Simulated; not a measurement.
**Eu3Pb3S: geometry relaxation (part 1 of 3)**

- system: Eu3Pb3S (slab, 7 atoms in the cell)
- method: DFT PBE, scalar-relativistic, plane waves, PAW, spin-polarised

The input holds or restrains some coordinates. Forces given for the steps count only the free coordinates. It belongs to a series of runs on one base structure; here: S put at a top Pb site. Figures and captions count atoms from 1; the log counts them from 0 in places.

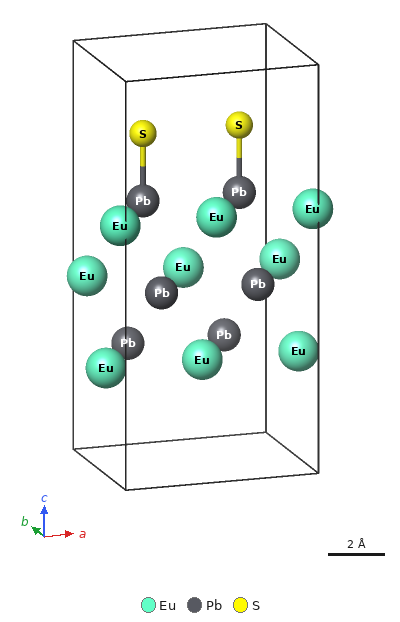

The structure as given in the input (ball-and-stick view of the 2 × 1 repeat of the cell, with the vacuum cut short, seen slightly off an axis). An atom can appear more than once, as a periodic image.

## Summary

```csv
quantity,value
outcome,converged under the restraints of the input
electrons treated,99
free energy,−62924.2478 eV
"work function, top face",5.06 eV
"work function, bottom face",3.31 eV
Fermi energy,1.623 eV
gap on the k-point mesh,none (metallic)
net moment of the cell,21.01 μB
integrated absolute moment,21.29 μB
final volume,543.10 Å³
work function (upper face),5.06 eV
"largest force (length of the vector) at the end, held atoms and coordinates included",0.245 eV/Å
hardware,"4 threads of Arm Neoverse V2, 24 GiB of memory available, shared host"
wall time,9.4 min (CPU time 36 min)
peak memory,1.9 GiB
```

The electronic state found may not be the lowest one. The program warns: the exchange-correlation potential is rough where the density is thin. Spin–orbit coupling is left out, which matters for Pb.

## Input file
```yaml
crystal:
  lattice:
    - [3.66956655, 0.0, 0.0]
    - [0.0, 5.9703770309, 0.0]
    - [0.0, 0.0, 24.7892282911]
  atoms:
    - { symbol: Eu, position: [0.0, 0.377768743, 0.3428908678], spin: 7.61 }
    - { symbol: Pb, position: [0.5, 0.877768743, 0.3428908678] }
    - { symbol: Eu, position: [0.0, 0.7375676001, 0.4596309203], spin: 7.53 }
    - { symbol: Pb, position: [0.5, 0.2373156112, 0.4586887266] }
    - { symbol: Eu, position: [0.0, 0.1067532652, 0.5744163886], spin: 7.59 }
    - { symbol: Pb, position: [0.5, 0.5904763772, 0.5756890534] }
    - { symbol: S, position: [0.5, 0.5904763772, 0.6773461106], spin: 2.0 }
basis:
  ecutwfc: 420
kpoints:
  mp_grid: { grid: [8, 5, 1] }
hamiltonian:
  xc: pbe
scf:
  occupations: { method: gaussian, width: 0.1 }
  lower_state_search: "off"
output:
  forces: true
  eigenvalues: true
  populations: true
  write_density: true
  write_potential: true
  elf: true
  volumetric_format: npy
magnetization:
  spin_polarized: true
relax:
  adjacent_minimum: "off"
  f_tol: 0.03
  max_steps: 70
  constraints: [{ sites: [0, 1] }]
efield:
  axis: 3
  dipole_correction: true
  ramp_width: 0.04
```

Launch command:
```bash
dft run input.yaml --threads 4 --pin off --max-ram 10240MiB --backend cpu --events-out ev --progress --plain --runs-dir out
```

## What the program printed
```
Eu: projections on atomic orbitals take those of the free atom [Kr 4d10] 4f7 5s2 5p6 5d0 6s2, of charge +0.00 (hamiltonian.pseudopotentials.projection_atoms); the dataset's partial waves leave at most 1.0e-3 of an orbital's norm unspanned inside its sphere
Engine: dft, aarch64-unknown-linux-gnu
Pseudopotentials: kind: paw
Pseudopotential: Eu, paw, valence charge 17, recommended cutoff 420 eV (normal), Eu.paw
Pseudopotential: Pb, paw, valence charge 14, recommended cutoff 420 eV (normal), Pb.paw
Pseudopotential: S, paw, valence charge 6, recommended cutoff 420 eV (normal), S.paw
Functional definition: PBE
  parameter kappa = 0.804
  parameter beta = 0.06672455060314922
  exchange = pbe_x(kappa = kappa, mu = beta*pi^2/3)
  correlation = pbe_c(beta = beta)
Crystal: 7 atoms, lattice volume = 543.100 Å³
Basis set: ecut = 420 eV, 10585 PW (Γ), exchange–correlation on 50×80×360 points (8 copies of the dense FFT grid, shifted against one another)
Bands: 75, of which v1, the nominal top of the filled ones, is band 50 counted from 1 (49 counted from 0)
Symmetry: 2 space group operations
k-points: 15 of 40 (time reversal used)
Non-local potential: Eu, projectors of the file, l = 0: 3, l = 1: 2, l = 2: 2, l = 3: 3
Non-local potential: Pb, projectors of the file, l = 0: 2, l = 1: 2, l = 2: 2, l = 3: 2
Non-local potential: S, projectors of the file, l = 0: 2, l = 1: 2, l = 2: 2
PAW form: soft (Blöchl's): semilocal exchange-correlation on the pseudo side does not see the compensation charge
PAW one-centre angular grid: Eu, 590 points (default); XC on 64 Gauss nodes
PAW one-centre angular grid: Pb, 590 points (default); XC on 64 Gauss nodes
PAW one-centre angular grid: S, 110 points (default); XC on 64 Gauss nodes
Initial density: superposition of atomic densities (neutral atoms: chi_scale 0, normalization atom)
Starting moments: Σ|m| = 24.73 μB on 4 of 7 sites
Initial wavefunctions: pseudopotential atomic-orbital guess
Functional: x = pbe(κ = 0.804, μ = 0.2195149727645171), c = pbe(β = 0.06672455060314922)
SCF iter   1: F=—  HF=-62916.777536 eV  |F-HF|=—  |Δ(HF+E_count)|=         —  Δρ=1.45e-1 (↑1.45e-1 ↓1.07e-1)  dr2=1.43e1  dr2_m=7.85e1  M=23.443 μB ∫|m|=23.664 μB  β_m=0.30  ethr=3.10e-3  p=0.000 e·Å  D=4.10e-8 V/Å  ΔV_dip=-0.00 eV  dr2_dipole=1.17e0  V_vac-E_F(+/−)=6.21/6.21 eV  ⟨swp⟩=9.0  Hψ=10511  notcnv=0
efield: sawtooth ramp at fractional position 0.9901 (placed from the atoms, in the widest stretch of the axis that holds none; the zero of the levels goes with the place), width 0.0400; the density the first Hamiltonian is built on has a dipole p = 0.000 e·Å; the dipole correction subtracts the counter field D = 4.10e-8 V/Å, which shifts the + side's vacuum level by -0.00 eV against the − side's; the planar-averaged density in the ramp window peaks in size at 1.2e-7 e/Å³
preconditioner: auto → LDOS  [metal: Δε(μ)=0.027 eV  Ē_g=12.478 eV  σ=0.100 eV  W_gap=0.15  n_scr=72 (ndim 8)  ℏωp=15.4 eV  f_vac=0.532  D(μ)=5.45/eV (n_scr^D=24)]
spin=Collinear: LDOS preconditioning applied to the charge; magnetization (m = ρ↑ − ρ↓) channel mixes plain (no charge-response kernel on spin).
SCF iter   2: F=—  HF=-62918.551096 eV  |F-HF|=—  |Δ(HF+E_count)|=    1.77e0  Δρ=8.64e-2 (↑8.64e-2 ↓7.83e-2)  dr2=4.10e0  dr2_m=3.36e1  M=22.636 μB ∫|m|=22.864 μB  β_m=0.30  ethr=3.10e-3  p=-0.097 e·Å  D=-3.23e-2 V/Å  ΔV_dip=0.80 eV  dr2_dipole=1.34e0  V_vac-E_F(+/−)=5.96/5.16 eV  ⟨swp⟩=4.0  Hψ=5745  notcnv=0  defer=472  κ⁻¹=1.0e0(r=1)
SCF iter   3: F=—  HF=-62920.177318 eV  |F-HF|=—  |Δ(HF+E_count)|=    1.63e0  Δρ=5.60e-2 (↑5.37e-2 ↓5.60e-2)  dr2=1.79e0  dr2_m=1.49e1  M=22.022 μB ∫|m|=22.270 μB  β_m=0.30  ethr=3.10e-3  p=-0.178 e·Å  D=-5.95e-2 V/Å  ΔV_dip=1.47 eV  dr2_dipole=8.53e-1  V_vac-E_F(+/−)=5.84/4.37 eV  ⟨swp⟩=3.6  Hψ=4721  notcnv=0  defer=214  κ⁻¹=4.8e-2(r=2)
SCF iter   4: F=—  HF=-62921.408562 eV  |F-HF|=—  |Δ(HF+E_count)|=    1.23e0  Δρ=5.34e-2 (↑5.34e-2 ↓3.86e-2)  dr2=1.97e0  dr2_m=1.05e1  M=22.538 μB ∫|m|=22.746 μB  β_m=0.30  ethr=1.81e-3  p=-0.272 e·Å  D=-9.05e-2 V/Å  ΔV_dip=2.24 eV  dr2_dipole=2.20e-1  V_vac-E_F(+/−)=5.90/3.66 eV  ⟨swp⟩=4.0  Hψ=5383  notcnv=0  defer=224  κ⁻¹=7.9e-3(r=3)
SCF iter   5: F=—  HF=-62921.656262 eV  |F-HF|=—  |Δ(HF+E_count)|=   2.48e-1  Δρ=2.79e-2 (↑2.47e-2 ↓2.79e-2)  dr2=9.34e-1  dr2_m=3.31e0  M=21.619 μB ∫|m|=21.885 μB  β_m=0.30  ethr=1.81e-3  p=-0.279 e·Å  D=-9.28e-2 V/Å  ΔV_dip=2.30 eV  dr2_dipole=3.49e-2  V_vac-E_F(+/−)=5.77/3.47 eV  ⟨swp⟩=4.3  Hψ=5307  notcnv=0  defer=238  κ⁻¹=5.3e-3(r=4)
SCF iter   6: F=—  HF=-62921.881338 eV  |F-HF|=—  |Δ(HF+E_count)|=   2.25e-1  Δρ=2.06e-2 (↑1.84e-2 ↓2.06e-2)  dr2=4.90e-1  dr2_m=1.85e0  M=21.555 μB ∫|m|=21.824 μB  β_m=0.30  ethr=9.43e-4  p=-0.276 e·Å  D=-9.20e-2 V/Å  ΔV_dip=2.28 eV  dr2_dipole=8.97e-2  V_vac-E_F(+/−)=5.80/3.52 eV  ⟨swp⟩=4.2  Hψ=3052  notcnv=0  defer=244  κ⁻¹=1.4e-3(r=5)
SCF iter   7: F=—  HF=-62922.044647 eV  |F-HF|=—  |Δ(HF+E_count)|=   1.63e-1  Δρ=1.56e-2 (↑9.72e-3 ↓1.56e-2)  dr2=1.50e0  dr2_m=6.28e-1  M=21.269 μB ∫|m|=21.531 μB  β_m=0.30  ethr=4.95e-4  p=-0.290 e·Å  D=-9.66e-2 V/Å  ΔV_dip=2.39 eV  dr2_dipole=1.17e-1  V_vac-E_F(+/−)=5.74/3.35 eV  ⟨swp⟩=3.2  Hψ=3106  notcnv=0  defer=255  κ⁻¹=3.1e-4(r=6)
SCF iter   8: F=—  HF=-62922.080125 eV  |F-HF|=—  |Δ(HF+E_count)|=   3.55e-2  Δρ=1.23e-2 (↑8.19e-3 ↓1.23e-2)  dr2=3.67e-1  dr2_m=5.01e-1  M=21.382 μB ∫|m|=21.640 μB  β_m=0.30  ethr=4.95e-4  p=-0.295 e·Å  D=-9.84e-2 V/Å  ΔV_dip=2.44 eV  dr2_dipole=9.57e-2  V_vac-E_F(+/−)=5.82/3.38 eV  ⟨swp⟩=3.8  Hψ=3622  notcnv=0  defer=254  κ⁻¹=1.3e-4(r=7)
SCF iter   9: F=—  HF=-62922.126395 eV  |F-HF|=—  |Δ(HF+E_count)|=   4.63e-2  Δρ=1.37e-2 (↑1.37e-2 ↓8.51e-3)  dr2=1.44e-1  dr2_m=6.10e-1  M=21.608 μB ∫|m|=21.864 μB  β_m=0.30  ethr=3.71e-4  p=-0.299 e·Å  D=-9.97e-2 V/Å  ΔV_dip=2.47 eV  dr2_dipole=1.40e-3  V_vac-E_F(+/−)=5.90/3.43 eV  ⟨swp⟩=4.3  Hψ=3630  notcnv=0  defer=256  κ⁻¹=9.9e-5(r=8)
SCF iter  10: F=—  HF=-62922.141548 eV  |F-HF|=—  |Δ(HF+E_count)|=   1.52e-2  Δρ=8.87e-3 (↑8.87e-3 ↓6.03e-3)  dr2=4.80e-2  dr2_m=2.75e-1  M=21.504 μB ∫|m|=21.757 μB  β_m=0.30  ethr=1.45e-4  p=-0.306 e·Å  D=-1.02e-1 V/Å  ΔV_dip=2.53 eV  dr2_dipole=3.22e-4  V_vac-E_F(+/−)=5.89/3.36 eV  ⟨swp⟩=2.5  Hψ=2879  notcnv=0  defer=242  κ⁻¹=4.1e-5(r=8)
SCF iter  11: F=—  HF=-62922.153363 eV  |F-HF|=—  |Δ(HF+E_count)|=   1.18e-2  Δρ=6.60e-3 (↑6.60e-3 ↓4.29e-3)  dr2=4.05e-2  dr2_m=1.46e-1  M=21.441 μB ∫|m|=21.692 μB  β_m=1.20  ethr=4.85e-5  p=-0.307 e·Å  D=-1.02e-1 V/Å  ΔV_dip=2.54 eV  dr2_dipole=4.74e-4  V_vac-E_F(+/−)=5.90/3.36 eV  ⟨swp⟩=2.7  Hψ=2589  notcnv=0  defer=238
Mixer restart at iter 11: flushing history
spin-set hold released at iteration 11 (site moments contracting): the magnetisation degrees of freedom join the quasi-Newton model from the next iteration; the mixer history was flushed
SCF iter  12: F=—  HF=-62922.119876 eV  |F-HF|=—  |Δ(HF+E_count)|=   3.35e-2  Δρ=1.85e-3 (↑1.10e-3 ↓1.85e-3)  dr2=1.72e-2  dr2_m=8.97e-3  M=21.263 μB ∫|m|=21.505 μB  β_m=0.30  ethr=4.09e-5  p=-0.308 e·Å  D=-1.03e-1 V/Å  ΔV_dip=2.55 eV  dr2_dipole=6.18e-4  V_vac-E_F(+/−)=5.89/3.34 eV  ⟨swp⟩=3.2  Hψ=4006  notcnv=0  defer=242
density mixer auto → msr1: a metal under ldos (density of states about μ 2.20 of a free-electron gas's, 72 screened modes)
SCF iter  13: F=—  HF=-62922.145045 eV  |F-HF|=—  |Δ(HF+E_count)|=   2.52e-2  Δρ=1.48e-3 (↑1.01e-3 ↓1.48e-3)  dr2=1.17e-2  dr2_m=6.71e-3  M=21.245 μB ∫|m|=21.483 μB  β_m=0.60  ethr=1.74e-5  p=-0.309 e·Å  D=-1.03e-1 V/Å  ΔV_dip=2.55 eV  dr2_dipole=1.07e-3  V_vac-E_F(+/−)=5.89/3.34 eV  ⟨swp⟩=2.2  Hψ=2420  notcnv=0  defer=240
SCF iter  14: F=—  HF=-62922.172581 eV  |F-HF|=—  |Δ(HF+E_count)|=   2.75e-2  Δρ=5.95e-4 (↑5.95e-4 ↓2.96e-4)  dr2=3.05e-3  dr2_m=8.79e-4  M=21.209 μB ∫|m|=21.439 μB  β_m=0.80  ethr=1.18e-5  p=-0.310 e·Å  D=-1.03e-1 V/Å  ΔV_dip=2.56 eV  dr2_dipole=9.30e-4  V_vac-E_F(+/−)=5.88/3.32 eV  ⟨swp⟩=3.3  Hψ=3878  notcnv=0  defer=245
SCF iter  15: F=—  HF=-62922.173451 eV  |F-HF|=—  |Δ(HF+E_count)|=   8.70e-4  Δρ=5.75e-4 (↑5.75e-4 ↓1.87e-4)  dr2=1.32e-3  dr2_m=6.09e-4  M=21.177 μB ∫|m|=21.405 μB  β_m=0.70  ethr=3.08e-6  p=-0.310 e·Å  D=-1.03e-1 V/Å  ΔV_dip=2.56 eV  dr2_dipole=5.71e-5  V_vac-E_F(+/−)=5.88/3.32 eV  ⟨swp⟩=2.3  Hψ=3231  notcnv=0  defer=240
SCF iter  16: F=—  HF=-62922.173737 eV  |F-HF|=—  |Δ(HF+E_count)|=   2.86e-4  Δρ=1.40e-4 (↑1.35e-4 ↓1.40e-4)  dr2=6.67e-5  dr2_m=8.46e-5  M=21.160 μB ∫|m|=21.394 μB  β_m=0.85  ethr=1.33e-6  p=-0.310 e·Å  D=-1.03e-1 V/Å  ΔV_dip=2.56 eV  dr2_dipole=3.57e-6  V_vac-E_F(+/−)=5.88/3.32 eV  ⟨swp⟩=2.0  Hψ=2962  notcnv=0  defer=240
SCF iter  17: F=—  HF=-62922.173900 eV  |F-HF|=—  |Δ(HF+E_count)|=   1.63e-4  Δρ=1.41e-4 (↑1.41e-4 ↓9.61e-5)  dr2=3.19e-5  dr2_m=6.51e-5  M=21.151 μB ∫|m|=21.394 μB  β_m=0.92  ethr=6.74e-8  p=-0.310 e·Å  D=-1.03e-1 V/Å  ΔV_dip=2.56 eV  dr2_dipole=1.18e-6  V_vac-E_F(+/−)=5.88/3.32 eV  ⟨swp⟩=2.6  Hψ=3671  notcnv=0  defer=240
SCF iter  18: F=—  HF=-62922.174049 eV  |F-HF|=—  |Δ(HF+E_count)|=   1.49e-4  Δρ=1.40e-4 (↑1.40e-4 ↓7.59e-5)  dr2=1.64e-4  dr2_m=3.84e-5  M=21.133 μB ∫|m|=21.395 μB  β_m=0.76  ethr=2.27e-8  p=-0.310 e·Å  D=-1.03e-1 V/Å  ΔV_dip=2.56 eV  dr2_dipole=3.65e-5  V_vac-E_F(+/−)=5.88/3.32 eV  ⟨swp⟩=27.1  Hψ=30665  notcnv=0
SCF iter  19: F=—  HF=-62922.174084 eV  |F-HF|=—  |Δ(HF+E_count)|=   3.46e-5  Δρ=7.97e-5 (↑7.97e-5 ↓5.68e-5)  dr2=9.46e-5  dr2_m=1.46e-5  M=21.125 μB ∫|m|=21.400 μB  β_m=0.88  ethr=3.23e-8  p=-0.310 e·Å  D=-1.03e-1 V/Å  ΔV_dip=2.56 eV  dr2_dipole=2.67e-5  V_vac-E_F(+/−)=5.88/3.32 eV  ⟨swp⟩=2.1  Hψ=3053  notcnv=0
SCF iter  20: F=—  HF=-62922.174098 eV  |F-HF|=—  |Δ(HF+E_count)|=   1.48e-5  Δρ=5.49e-5 (↑5.49e-5 ↓2.72e-5)  dr2=3.41e-5  dr2_m=5.76e-6  M=21.120 μB ∫|m|=21.406 μB  β_m=0.91  ethr=3.23e-8  p=-0.311 e·Å  D=-1.03e-1 V/Å  ΔV_dip=2.56 eV  dr2_dipole=1.01e-5  V_vac-E_F(+/−)=5.88/3.32 eV  ⟨swp⟩=2.0  Hψ=2698  notcnv=0
SCF iter  21: F=-62922.174083 eV  HF=-62922.174103 eV  |F-HF|=2.04e-5  |Δ(HF+E_count)|=   4.68e-6  Δρ=6.30e-5 (↑6.30e-5 ↓8.76e-6)  dr2=1.87e-5  dr2_m=5.45e-6  M=21.117 μB ∫|m|=21.409 μB  ethr=2.27e-8  p=-0.311 e·Å  D=-1.03e-1 V/Å  ΔV_dip=2.57 eV  dr2_dipole=3.80e-9  V_vac-E_F(+/−)=5.88/3.32 eV  ⟨swp⟩=17.1  Hψ=22990  notcnv=0
SCF 1 converged in 21 iterations: F = -62922.174083 eV  dr2 = 1.87e-5
  Residual-converged pass: ⟨swp⟩=1.1  Hψ=2372  notcnv=0  max |occ|·‖R‖ = 7.1e-9 eV (tolerance 1.0e-8 eV)  dr2=1.87e-5  dr2_m=5.45e-6  dr2_onsite=1.66e-5  max |Δocc| = 2.8e-10
  greatest PAW one-centre occupation: 1.000 electrons in one spin orbital (limit 2), on the Eu atom at site 0 (counted from 0), in its partial waves of l = 0
relax step   1: F+E_penalty+E_count = -62922.17408262 eV  Δ(F+E_penalty+E_count) = +0.000e0 eV  max|allowed force component| = 8.087e-1 eV/Å  Δτ_max = 0.0000 Å  (21 SCF iters, dr2 threshold 2.25e-5 eV, accepted)
Initial density: handed on by an earlier stage of this run
Starting moments: Σ|m| = 24.73 μB on 4 of 7 sites; this step starts from the density that it was given
Initial wavefunctions: those handed on with the density
iter 1 solved again at ethr=7.13e-4 eV; its pass at ethr=3.10e-3 eV (dr2=7.06e-1 eV) is discarded
```
